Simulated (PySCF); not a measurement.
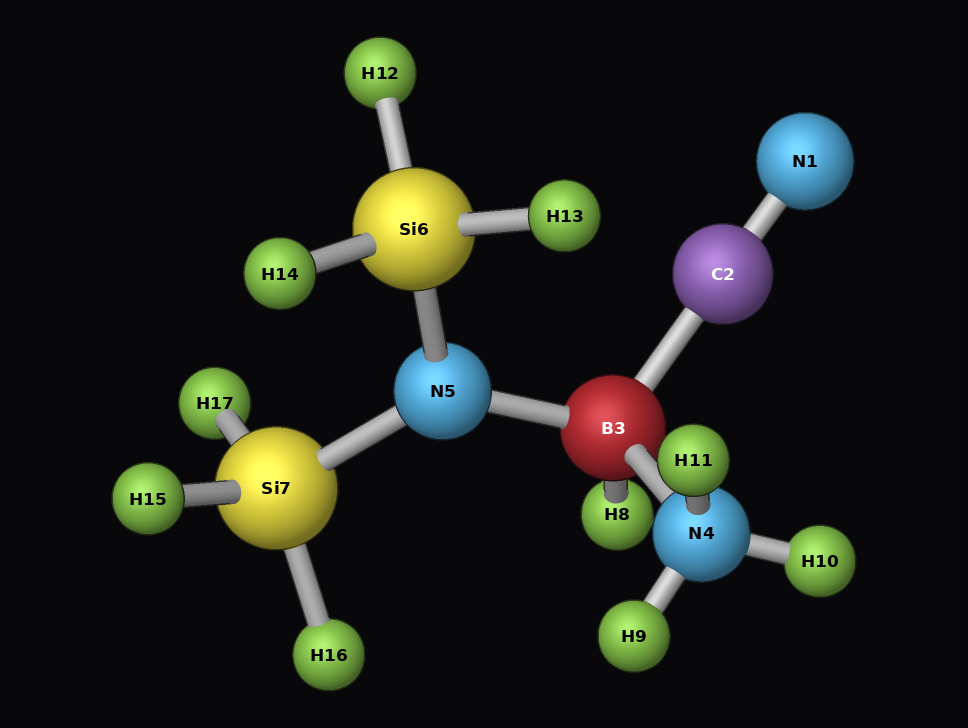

Computed geometry: GFN2-xTB optimisation. No frequency run is at hand to confirm it as a minimum. Method: GIAO PBE0/pcSseg-1 NMR shielding, non-relativistic, gas phase (PySCF 2.14.0). Principal shieldings σ11 ≤ σ22 ≤ σ33, span Ω = σ33 − σ11, skew κ = 3(σiso − σ22)/Ω.

Give the shielding tensors of the B atoms.

| atom | σ11 | σ22 | σ33 | σiso | Ω | κ |
| --- | --- | --- | --- | --- | --- | --- |
| B3 | 104.4 | 118.0 | 129.7 | 117.4 | 25.3 | −0.07 |

Shieldings and span in ppm.

The geometry is semi-empirical. Around B, Si such bond lengths and angles can be off by a tenth of an ångström or more and by several degrees, and values that hang on the shape move with them.

Run time: the PBE0/pcSseg-1 NMR shielding run behind this (17 atoms in its input) took 44 s of wall time on one thread of Arm Neoverse N1, with a peak memory of 0.83 GiB. The host was shared, so the time is rough.
